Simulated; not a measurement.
**Run report: Ti, geometry relaxation (part 1 of 3)**

- system: Ti (P6₃/mmc, 2 atoms in the cell)
- method: DFT, PBEsol, PAW with the program's default frozen-core files, scalar-relativistic, no spin polarisation

Its volume is 0.45 times that of the source entry. It belongs to a series of runs on one base structure; here: shape and atoms relaxed at 0.45 of the volume. Figures and captions count atoms from 1; the log counts them from 0 in places.

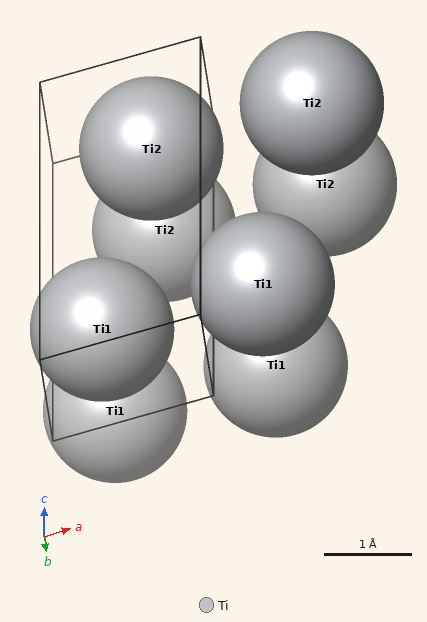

The starting structure (spheres-only view of the cell of the calculation, repeated 2 × 2 × 1, seen at an oblique angle; atoms are numbered from 1 in the order of the input). An atom can appear more than once, as a periodic image.

## Input file
```yaml
crystal:
  lattice:
    - [2.2234568374, 0.0, 0.0]
    - [-1.1117284187, 1.9255701054, 0.0]
    - [0.0, 0.0, 3.5177556393]
  atoms:
    - { symbol: Ti, position: [0.3333333333, 0.6666666667, 0.25] }
    - { symbol: Ti, position: [0.6666666667, 0.3333333333, 0.75] }
kpoints:
  mp_grid: { grid: [17, 17, 9] }
scf:
  occupations: { method: fermi_dirac, width: 0.08 }
hamiltonian:
  xc: pbesol
  pseudopotentials: { kind: paw }
output:
  forces: true
  stress: true
  write_density: true
  write_potential: true
  elf: true
  volumetric_format: npy
relax:
  f_tol: 0.005
  max_steps: 30
  cell: { stress_tol: 0.64, fix: [volume] }
```

Hardware: 1 thread of Arm Neoverse V1, 112 GiB of memory available, shared host.

Command:
```bash
dft run input.yaml --threads 1 --pin off --max-ram 2048MiB --backend cpu --events-out ev --progress --plain --runs-dir out
```

## What the program printed
```
Engine: dft, aarch64-unknown-linux-gnu
Pseudopotentials: kind: paw
Pseudopotential: Ti, paw, valence charge 12, recommended cutoff 420 eV (normal), Ti.paw
Functional definition: PBEsol
  exchange = pbesol_x
  correlation = pbesol_c
Crystal: 2 atoms, lattice volume = 15.061 Å³
Basis set: ecut = 420 eV, 299 PW (Γ), exchange–correlation on 30×30×48 points (8 copies of the dense FFT grid, shifted against one another)
Bands: 16, of which v1, the nominal top of the filled ones, is band 12 counted from 1 (11 counted from 0)
Symmetry: 24 space group operations
Space group: P63/mmc (ITA 194), of the structure as read, at distance tolerance 2.5e-5 Å
k-points: 165 of 2601
Non-local potential: Ti, projectors of the file, l = 0: 3, l = 1: 2, l = 2: 3, l = 3: 1
PAW form: soft (Blöchl's): semilocal exchange-correlation on the pseudo side does not see the compensation charge
PAW frozen core: Ti, regenerated for the run's functional, and the local potential with it (the file was generated under x = pbe(κ = 0.804, μ = 0.2195149727645171), c = pbe(β = 0.06672455060314922))
PAW one-centre angular grid: Ti, 590 points (default); XC on 64 Gauss nodes
Initial density: superposition of atomic densities (neutral atoms: chi_scale 0, normalization atom), corrected by the library's trained network
Initial wavefunctions: pseudopotential atomic-orbital guess
Functional: x = pbesol(κ = 0.804, μ = 0.12345679012345678), c = pbesol(β = 0.046)
SCF iter   1: F=—  HF=-4939.894467 eV  |F-HF|=—  |Δ(HF+E_count)|=         —  Δρ=2.43e-1  dr2=5.76e0  ethr=1.77e-3  ⟨swp⟩=3.8  Hψ=11331  notcnv=0
preconditioner: auto → none  [metal: Δε(μ)=0.007 eV  Ē_g=23.074 eV  σ=0.080 eV  W_gap=0.02  n_scr=2 (ndim 8)  ℏωp=42.8 eV  f_vac=0.000  D(μ)=0.96/eV (n_scr^D=8)  sad-step TF]
SCF iter   2: F=—  HF=-4937.808080 eV  |F-HF|=—  |Δ(HF+E_count)|=    2.09e0  Δρ=1.22e-1  dr2=1.47e0  ethr=1.77e-3  ⟨swp⟩=2.9  Hψ=7057  notcnv=0
SCF iter   3: F=—  HF=-4937.202585 eV  |F-HF|=—  |Δ(HF+E_count)|=   6.05e-1  Δρ=7.20e-3  dr2=2.74e-3  ethr=1.77e-3  ⟨swp⟩=2.9  Hψ=5635  notcnv=0
SCF iter   4: F=—  HF=-4937.201943 eV  |F-HF|=—  |Δ(HF+E_count)|=   6.42e-4  Δρ=5.88e-4  dr2=2.91e-5  ethr=1.14e-5  ⟨swp⟩=2.3  Hψ=5527  notcnv=0
SCF iter   5: F=—  HF=-4937.202023 eV  |F-HF|=—  |Δ(HF+E_count)|=   7.97e-5  Δρ=1.07e-4  dr2=1.05e-6  ethr=1.21e-7  ⟨swp⟩=2.0  Hψ=4097  notcnv=0
SCF iter   6: F=-4937.202022 eV  HF=-4937.202022 eV  |F-HF|=1.38e-9  |Δ(HF+E_count)|=   5.86e-7  Δρ=7.82e-6  dr2=3.67e-9  ethr=4.17e-10  ⟨swp⟩=8.7  Hψ=16094  notcnv=0
SCF 1 converged in 6 iterations: F = -4937.202022 eV  dr2 = 3.67e-9
  greatest PAW one-centre occupation: 0.998 electrons in one spin orbital (limit 2), on the Ti atom at site 1 (counted from 0), in its partial waves of l = 0
relax step   1: F+E_penalty+E_count = -4937.20202213 eV  Δ(F+E_penalty+E_count) = +0.000e0 eV  max|allowed force component| = 7.401e-17 eV/Å  Δτ_max = 0.0000 Å  P = +307.165 GPa  Ω = 15.061 Å³  fix = [volume]  reactions: volume +307.165 GPa  (6 SCF iters, dr2 threshold 1.00e-7 eV, accepted)
Basis set: ecut = 420 eV, 311 PW (Γ), exchange–correlation on 30×30×48 points (8 copies of the dense FFT grid, shifted against one another)
Initial density: handed on by an earlier stage of this run
Initial wavefunctions: those handed on with the density
iter 1 solved again at ethr=2.68e-6 eV; its pass at ethr=3.10e-3 eV (dr2=6.43e-4 eV) is discarded
SCF iter   1: F=—  HF=-4937.242179 eV  |F-HF|=—  |Δ(HF+E_count)|=         —  Δρ=2.65e-3  dr2=6.10e-4  ethr=2.68e-6  ⟨swp⟩=2.0  Hψ=18324  notcnv=0
preconditioner: auto → none  [metal: Δε(μ)=0.005 eV  Ē_g=23.278 eV  σ=0.080 eV  W_gap=0.02  n_scr=2 (ndim 8)  ℏωp=42.8 eV  f_vac=0.000  D(μ)=1.02/eV (n_scr^D=8)]
SCF iter   2: F=—  HF=-4937.241912 eV  |F-HF|=—  |Δ(HF+E_count)|=   2.68e-4  Δρ=8.72e-4  dr2=5.68e-5  ethr=2.54e-6  ⟨swp⟩=2.2  Hψ=4271  notcnv=0
SCF iter   3: F=—  HF=-4937.241901 eV  |F-HF|=—  |Δ(HF+E_count)|=   1.07e-5  Δρ=1.38e-4  dr2=6.30e-7  ethr=2.37e-7  ⟨swp⟩=2.8  Hψ=4515  notcnv=0
iter 4 did not close the SCF: its close was put off for the readings that it lacked (scf_convergence_deferred on its scf_iter line)
SCF iter   4: F=-4937.241901 eV  HF=-4937.241901 eV  |F-HF|=3.90e-9  |Δ(HF+E_count)|=   9.45e-8  Δρ=7.41e-6  dr2=3.65e-9  ethr=2.63e-9  ⟨swp⟩=1.1  Hψ=2657  notcnv=0
iter 5 did not close the SCF: its close was put off for the readings that it lacked (scf_convergence_deferred on its scf_iter line)
SCF iter   5: F=-4937.241901 eV  HF=-4937.241901 eV  |F-HF|=0.00e0  |Δ(HF+E_count)|=   2.29e-9  Δρ=1.25e-6  dr2=7.49e-11  ethr=1.52e-11  ⟨swp⟩=2.2  Hψ=4628  notcnv=0
SCF iter   6: F=-4937.241901 eV  HF=-4937.241901 eV  |F-HF|=1.82e-12  |Δ(HF+E_count)|=  3.64e-12  Δρ=1.49e-7  dr2=6.40e-13  ethr=1.00e-12  ⟨swp⟩=4.6  Hψ=11512  notcnv=0
SCF 2 converged in 6 iterations: F = -4937.241901 eV  dr2 = 6.40e-13
relax step   2: F+E_penalty+E_count = -4937.24190080 eV  Δ(F+E_penalty+E_count) = -3.988e-2 eV  max|allowed force component| = 7.401e-17 eV/Å  Δτ_max = 0.0000 Å  P = +307.161 GPa  Ω = 15.061 Å³  energy of the carried Pulay correction = -3.003e-5 eV  fix = [volume]  reactions: volume +307.161 GPa  (6 SCF iters, dr2 threshold 2.00e-7 eV, accepted)
Basis set: ecut = 420 eV, 301 PW (Γ), exchange–correlation on 30×30×48 points (8 copies of the dense FFT grid, shifted against one another)
iter 1 solved again at ethr=5.60e-5 eV; its pass at ethr=3.10e-3 eV (dr2=1.34e-2 eV) is discarded
SCF iter   1: F=—  HF=-4937.459059 eV  |F-HF|=—  |Δ(HF+E_count)|=         —  Δρ=1.18e-2  dr2=1.36e-2  ethr=5.60e-5  ⟨swp⟩=1.0  Hψ=18774  notcnv=0
preconditioner: auto → none  [metal: Δε(μ)=0.016 eV  Ē_g=23.352 eV  σ=0.080 eV  W_gap=0.05  n_scr=2 (ndim 8)  ℏωp=42.8 eV  f_vac=0.000  D(μ)=1.14/eV (n_scr^D=10)]
SCF iter   2: F=—  HF=-4937.452967 eV  |F-HF|=—  |Δ(HF+E_count)|=   6.09e-3  Δρ=3.51e-3  dr2=1.12e-3  ethr=5.60e-5  ⟨swp⟩=2.3  Hψ=4459  notcnv=0
SCF iter   3: F=—  HF=-4937.452491 eV  |F-HF|=—  |Δ(HF+E_count)|=   4.76e-4  Δρ=5.44e-4  dr2=9.93e-6  ethr=4.66e-6  ⟨swp⟩=2.9  Hψ=4642  notcnv=0
SCF iter   4: F=—  HF=-4937.452590 eV  |F-HF|=—  |Δ(HF+E_count)|=   9.93e-5  Δρ=4.83e-5  dr2=1.81e-7  ethr=4.14e-8  ⟨swp⟩=1.4  Hψ=2934  notcnv=0
iter 5 did not close the SCF: its close was put off for the readings that it lacked (scf_convergence_deferred on its scf_iter line)
SCF iter   5: F=-4937.452590 eV  HF=-4937.452590 eV  |F-HF|=3.98e-10  |Δ(HF+E_count)|=   8.25e-8  Δρ=7.12e-6  dr2=1.59e-9  ethr=7.56e-10  ⟨swp⟩=2.0  Hψ=4537  notcnv=0
SCF iter   6: F=-4937.452590 eV  HF=-4937.452590 eV  |F-HF|=7.28e-12  |Δ(HF+E_count)|=  3.23e-10  Δρ=8.88e-7  dr2=2.90e-11  ethr=6.61e-12  ⟨swp⟩=4.5  Hψ=13534  notcnv=0
SCF 3 converged in 6 iterations: F = -4937.452590 eV  dr2 = 2.90e-11
relax step   3: F+E_penalty+E_count = -4937.45259028 eV  Δ(F+E_penalty+E_count) = -2.107e-1 eV  max|allowed force component| = 1.850e-16 eV/Å  Δτ_max = 0.0000 Å  P = +306.387 GPa  Ω = 15.061 Å³  energy of the carried Pulay correction = -1.562e-4 eV  fix = [volume]  reactions: volume +306.387 GPa  (6 SCF iters, dr2 threshold 2.00e-7 eV, accepted)
Basis set: ecut = 420 eV, 313 PW (Γ), exchange–correlation on 30×30×48 points (8 copies of the dense FFT grid, shifted against one another)
iter 1 solved again at ethr=1.08e-4 eV; its pass at ethr=3.10e-3 eV (dr2=2.60e-2 eV) is discarded
SCF iter   1: F=—  HF=-4937.641283 eV  |F-HF|=—  |Δ(HF+E_count)|=         —  Δρ=1.52e-2  dr2=2.64e-2  ethr=1.08e-4  ⟨swp⟩=1.0  Hψ=19029  notcnv=0
preconditioner: auto → none  [metal: Δε(μ)=0.011 eV  Ē_g=23.494 eV  σ=0.080 eV  W_gap=0.03  n_scr=2 (ndim 8)  ℏωp=42.8 eV  f_vac=0.000  D(μ)=0.83/eV (n_scr^D=2)]
SCF iter   2: F=—  HF=-4937.629809 eV  |F-HF|=—  |Δ(HF+E_count)|=   1.15e-2  Δρ=4.23e-3  dr2=1.98e-3  ethr=1.08e-4  ⟨swp⟩=2.8  Hψ=4767  notcnv=0
SCF iter   3: F=—  HF=-4937.629015 eV  |F-HF|=—  |Δ(HF+E_count)|=   7.94e-4  Δρ=6.69e-4  dr2=1.90e-5  ethr=8.27e-6  ⟨swp⟩=2.9  Hψ=4604  notcnv=0
SCF iter   4: F=—  HF=-4937.629207 eV  |F-HF|=—  |Δ(HF+E_count)|=   1.92e-4  Δρ=1.29e-4  dr2=5.40e-7  ethr=7.91e-8  ⟨swp⟩=1.6  Hψ=3141  notcnv=0
iter 5 did not close the SCF: its close was put off for the readings that it lacked (scf_convergence_deferred on its scf_iter line)
SCF iter   5: F=-4937.629207 eV  HF=-4937.629207 eV  |F-HF|=3.39e-9  |Δ(HF+E_count)|=   1.39e-7  Δρ=1.21e-5  dr2=4.69e-9  ethr=2.25e-9  ⟨swp⟩=2.6  Hψ=4571  notcnv=0
SCF iter   6: F=-4937.629207 eV  HF=-4937.629207 eV  |F-HF|=1.09e-11  |Δ(HF+E_count)|=   3.63e-9  Δρ=3.58e-7  dr2=9.04e-12  ethr=1.96e-11  ⟨swp⟩=4.8  Hψ=14492  notcnv=0
SCF 4 converged in 6 iterations: F = -4937.629207 eV  dr2 = 9.04e-12
  greatest PAW one-centre occupation: 0.999 electrons in one spin orbital (limit 2), on the Ti atom at site 1 (counted from 0), in its partial waves of l = 1
relax step   4: F+E_penalty+E_count = -4937.62920710 eV  Δ(F+E_penalty+E_count) = -1.766e-1 eV  max|allowed force component| = 2.244e-16 eV/Å  Δτ_max = 0.0000 Å  P = +303.388 GPa  Ω = 15.061 Å³  energy of the carried Pulay correction = -2.859e-4 eV  fix = [volume]  reactions: volume +303.388 GPa  (6 SCF iters, dr2 threshold 2.00e-7 eV, accepted)
Basis set: ecut = 420 eV, 307 PW (Γ), exchange–correlation on 30×30×48 points (8 copies of the dense FFT grid, shifted against one another)
iter 1 solved again at ethr=1.71e-4 eV; its pass at ethr=3.10e-3 eV (dr2=4.11e-2 eV) is discarded
SCF iter   1: F=—  HF=-4937.655218 eV  |F-HF|=—  |Δ(HF+E_count)|=         —  Δρ=1.82e-2  dr2=4.18e-2  ethr=1.71e-4  ⟨swp⟩=1.1  Hψ=19109  notcnv=0
preconditioner: auto → none  [metal: Δε(μ)=0.029 eV  Ē_g=23.656 eV  σ=0.080 eV  W_gap=0.09  n_scr=2 (ndim 8)  ℏωp=42.8 eV  f_vac=0.000  D(μ)=0.81/eV (n_scr^D=4)]
SCF iter   2: F=—  HF=-4937.637233 eV  |F-HF|=—  |Δ(HF+E_count)|=   1.80e-2  Δρ=4.57e-3  dr2=2.54e-3  ethr=1.71e-4  ⟨swp⟩=2.9  Hψ=5001  notcnv=0
SCF iter   3: F=—  HF=-4937.636248 eV  |F-HF|=—  |Δ(HF+E_count)|=   9.85e-4  Δρ=8.12e-4  dr2=3.09e-5  ethr=1.06e-5  ⟨swp⟩=2.9  Hψ=4609  notcnv=0
SCF iter   4: F=—  HF=-4937.636324 eV  |F-HF|=—  |Δ(HF+E_count)|=   7.57e-5  Δρ=1.63e-4  dr2=8.09e-7  ethr=1.29e-7  ⟨swp⟩=2.0  Hψ=3398  notcnv=0
iter 5 did not close the SCF: its close was put off for the readings that it lacked (scf_convergence_deferred on its scf_iter line)
SCF iter   5: F=-4937.636324 eV  HF=-4937.636324 eV  |F-HF|=7.54e-9  |Δ(HF+E_count)|=   5.02e-7  Δρ=1.30e-5  dr2=7.20e-9  ethr=3.37e-9  ⟨swp⟩=2.2  Hψ=4455  notcnv=0
SCF iter   6: F=-4937.636324 eV  HF=-4937.636324 eV  |F-HF|=3.64e-11  |Δ(HF+E_count)|=   8.22e-9  Δρ=7.12e-7  dr2=3.30e-11  ethr=3.00e-11  ⟨swp⟩=5.3  Hψ=14853  notcnv=0
SCF 5 converged in 6 iterations: F = -4937.636324 eV  dr2 = 3.30e-11
  greatest PAW one-centre occupation: 1.001 electrons in one spin orbital (limit 2), on the Ti atom at site 1 (counted from 0), in its partial waves of l = 1
relax step   5: F+E_penalty+E_count = -4937.63632424 eV  Δ(F+E_penalty+E_count) = -7.117e-3 eV  max|allowed force component| = 1.041e-16 eV/Å  Δτ_max = 0.0000 Å  P = +305.632 GPa  Ω = 15.061 Å³  energy of the carried Pulay correction = -4.195e-4 eV  fix = [volume]  reactions: volume +305.632 GPa  (6 SCF iters, dr2 threshold 2.00e-7 eV, accepted)
iter 1 solved again at ethr=4.38e-5 eV; its pass at ethr=3.10e-3 eV (dr2=1.05e-2 eV) is discarded
SCF iter   1: F=—  HF=-4937.668695 eV  |F-HF|=—  |Δ(HF+E_count)|=         —  Δρ=9.26e-3  dr2=1.05e-2  ethr=4.38e-5  ⟨swp⟩=1.5  Hψ=18877  notcnv=0
preconditioner: auto → none  [metal: Δε(μ)=0.072 eV  Ē_g=23.566 eV  σ=0.080 eV  W_gap=0.22  n_scr=2 (ndim 8)  ℏωp=42.8 eV  f_vac=0.000  D(μ)=0.64/eV (n_scr^D=2)]
SCF iter   2: F=—  HF=-4937.664193 eV  |F-HF|=—  |Δ(HF+E_count)|=   4.50e-3  Δρ=2.49e-3  dr2=7.46e-4  ethr=4.35e-5  ⟨swp⟩=2.7  Hψ=4542  notcnv=0
SCF iter   3: F=—  HF=-4937.663904 eV  |F-HF|=—  |Δ(HF+E_count)|=   2.89e-4  Δρ=3.93e-4  dr2=7.05e-6  ethr=3.11e-6  ⟨swp⟩=2.9  Hψ=4575  notcnv=0
SCF iter   4: F=—  HF=-4937.664073 eV  |F-HF|=—  |Δ(HF+E_count)|=   1.68e-4  Δρ=7.33e-5  dr2=1.73e-7  ethr=8.33e-10  ⟨swp⟩=7.0  Hψ=17268  notcnv=0
iter 5 did not close the SCF: its close was put off for the readings that it lacked (scf_convergence_deferred on its scf_iter line)
SCF iter   5: F=-4937.664073 eV  HF=-4937.664073 eV  |F-HF|=2.02e-9  |Δ(HF+E_count)|=   1.28e-7  Δρ=5.69e-6  dr2=1.35e-9  ethr=7.23e-10  ⟨swp⟩=2.7  Hψ=4372  notcnv=0
SCF iter   6: F=-4937.664073 eV  HF=-4937.664073 eV  |F-HF|=5.46e-12  |Δ(HF+E_count)|=   2.19e-9  Δρ=2.92e-7  dr2=5.28e-12  ethr=5.63e-12  ⟨swp⟩=4.9  Hψ=13964  notcnv=0
SCF 6 converged in 6 iterations: F = -4937.664073 eV  dr2 = 5.28e-12
  greatest PAW one-centre occupation: 1.000 electrons in one spin orbital (limit 2), on the Ti atom at site 1 (counted from 0), in its partial waves of l = 1
relax step   6: F+E_penalty+E_count = -4937.66407294 eV  Δ(F+E_penalty+E_count) = -2.775e-2 eV  max|allowed force component| = 1.388e-17 eV/Å  Δτ_max = 0.0000 Å  P = +303.378 GPa  Ω = 15.061 Å³  energy of the carried Pulay correction = -3.505e-4 eV  fix = [volume]  reactions: volume +303.378 GPa  (6 SCF iters, dr2 threshold 2.00e-7 eV, accepted)
iter 1 solved again at ethr=7.51e-7 eV; its pass at ethr=3.10e-3 eV (dr2=1.80e-4 eV) is discarded
SCF iter   1: F=—  HF=-4937.664418 eV  |F-HF|=—  |Δ(HF+E_count)|=         —  Δρ=1.18e-3  dr2=1.70e-4  ethr=7.51e-7  ⟨swp⟩=2.0  Hψ=17789  notcnv=0
preconditioner: auto → none  [metal: Δε(μ)=0.070 eV  Ē_g=23.592 eV  σ=0.080 eV  W_gap=0.21  n_scr=2 (ndim 8)  ℏωp=42.8 eV  f_vac=0.000  D(μ)=0.68/eV (n_scr^D=2)]
SCF iter   2: F=—  HF=-4937.664509 eV  |F-HF|=—  |Δ(HF+E_count)|=   9.15e-5  Δρ=3.15e-4  dr2=1.19e-5  ethr=7.08e-7  ⟨swp⟩=2.7  Hψ=4560  notcnv=0
iter 3 did not close the SCF: its close was put off for the readings that it lacked (scf_convergence_deferred on its scf_iter line)
SCF iter   3: F=-4937.664504 eV  HF=-4937.664504 eV  |F-HF|=1.62e-9  |Δ(HF+E_count)|=   4.68e-6  Δρ=4.98e-5  dr2=1.12e-7  ethr=4.97e-8  ⟨swp⟩=2.9  Hψ=4571  notcnv=0
iter 4 did not close the SCF: its close was put off for the readings that it lacked (scf_convergence_deferred on its scf_iter line)
SCF iter   4: F=-4937.664504 eV  HF=-4937.664504 eV  |F-HF|=1.48e-9  |Δ(HF+E_count)|=   4.53e-9  Δρ=9.50e-6  dr2=2.90e-9  ethr=4.66e-10  ⟨swp⟩=1.6  Hψ=3022  notcnv=0
iter 5 did not close the SCF: its close was put off for the readings that it lacked (scf_convergence_deferred on its scf_iter line)
SCF iter   5: F=-4937.664504 eV  HF=-4937.664504 eV  |F-HF|=2.00e-11  |Δ(HF+E_count)|=   1.63e-9  Δρ=7.82e-7  dr2=2.95e-11  ethr=1.21e-11  ⟨swp⟩=2.4  Hψ=4615  notcnv=0
SCF iter   6: F=-4937.664504 eV  HF=-4937.664504 eV  |F-HF|=0.00e0  |Δ(HF+E_count)|=  2.55e-11  Δρ=5.63e-8  dr2=2.68e-13  ethr=1.00e-12  ⟨swp⟩=4.7  Hψ=12108  notcnv=0
SCF 7 converged in 6 iterations: F = -4937.664504 eV  dr2 = 2.68e-13
relax step   7: F+E_penalty+E_count = -4937.66450442 eV  Δ(F+E_penalty+E_count) = -4.315e-4 eV  max|allowed force component| = 6.939e-18 eV/Å  Δτ_max = 0.0000 Å  P = +303.570 GPa  Ω = 15.061 Å³  energy of the carried Pulay correction = -3.592e-4 eV  fix = [volume]  reactions: volume +303.570 GPa  (6 SCF iters, dr2 threshold 2.00e-7 eV, accepted)
Basis set: ecut = 420 eV, 313 PW (Γ), exchange–correlation on 30×30×54 points (8 copies of the dense FFT grid, shifted against one another)
Initial wavefunctions: pseudopotential atomic-orbital guess (no wavefunctions were taken with the density)
iter 1 solved again at ethr=6.06e-8 eV; its pass at ethr=3.10e-3 eV (dr2=1.45e-5 eV) is discarded
SCF iter   1: F=—  HF=-4937.669366 eV  |F-HF|=—  |Δ(HF+E_count)|=         —  Δρ=9.14e-4  dr2=1.45e-5  ethr=6.06e-8  ⟨swp⟩=2.9  Hψ=18531  notcnv=0
preconditioner: auto → none  [metal: Δε(μ)=0.076 eV  Ē_g=23.588 eV  σ=0.080 eV  W_gap=0.23  n_scr=2 (ndim 8)  ℏωp=42.8 eV  f_vac=0.000  D(μ)=0.68/eV (n_scr^D=2)]
SCF iter   2: F=—  HF=-4937.669380 eV  |F-HF|=—  |Δ(HF+E_count)|=   1.47e-5  Δρ=4.36e-4  dr2=3.08e-6  ethr=6.02e-8  ⟨swp⟩=3.0  Hψ=4682  notcnv=0
SCF iter   3: F=—  HF=-4937.669382 eV  |F-HF|=—  |Δ(HF+E_count)|=   1.96e-6  Δρ=5.62e-5  dr2=5.80e-8  ethr=1.28e-8  ⟨swp⟩=1.0  Hψ=2640  notcnv=0
iter 4 did not close the SCF: its close was put off for the readings that it lacked (scf_convergence_deferred on its scf_iter line)
SCF iter   4: F=-4937.669382 eV  HF=-4937.669382 eV  |F-HF|=1.89e-10  |Δ(HF+E_count)|=   6.90e-8  Δρ=3.44e-6  dr2=3.57e-10  ethr=2.42e-10  ⟨swp⟩=2.0  Hψ=4572  notcnv=0
iter 5 did not close the SCF: its close was put off for the readings that it lacked (scf_convergence_deferred on its scf_iter line)
SCF iter   5: F=-4937.669382 eV  HF=-4937.669382 eV  |F-HF|=0.00e0  |Δ(HF+E_count)|=  1.73e-10  Δρ=5.19e-7  dr2=1.33e-11  ethr=1.49e-12  ⟨swp⟩=2.8  Hψ=4675  notcnv=0
SCF iter   6: F=-4937.669382 eV  HF=-4937.669382 eV  |F-HF|=9.09e-13  |Δ(HF+E_count)|=  9.09e-13  Δρ=3.65e-8  dr2=3.57e-14  ethr=1.00e-12  ⟨swp⟩=4.3  Hψ=10832  notcnv=0
SCF 8 converged in 6 iterations: F = -4937.669382 eV  dr2 = 3.57e-14
```

Timing: the run behind this (2 atoms in its input) needed 34 s of wall time on one thread of Arm Neoverse V1. The machine was shared, so the time is rough. The program was a development build.
